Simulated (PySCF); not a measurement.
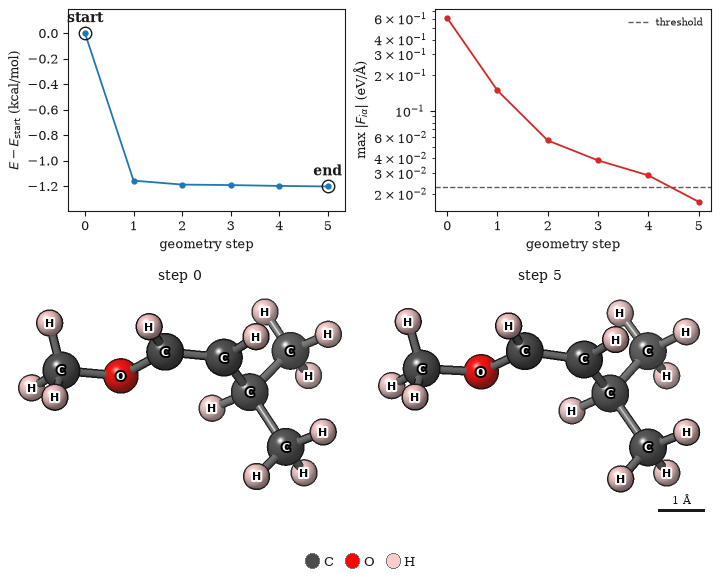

First and last geometry of a relaxation of C6H12O, with the history of the run. The picture is a ball-and-stick view, seen at a tilt.

The start comes from GFN2-xTB.

Computed with PBE0-D3(BJ)/def2-SVP geometry optimisation, gas phase in PySCF. 

Question: What do the curves and the structures tell?

Answer: It converged. Over 5 geometry steps the energy falls by 1.20 kcal/mol. The largest force component goes from 0.61 to 0.017 eV/Å. An H atom moves most after the best rigid fit: 0.11 Å. By element the largest moves are H 0.11 Å, O 0.09 Å, C 0.06 Å. Some distances before and after: C–H 1.079 → 1.095 Å, C–O 1.366 → 1.352 Å, C–C 1.326 → 1.337 Å, C–H 1.096 → 1.106 Å. The run took roughly 4 core-minutes on a shared host.
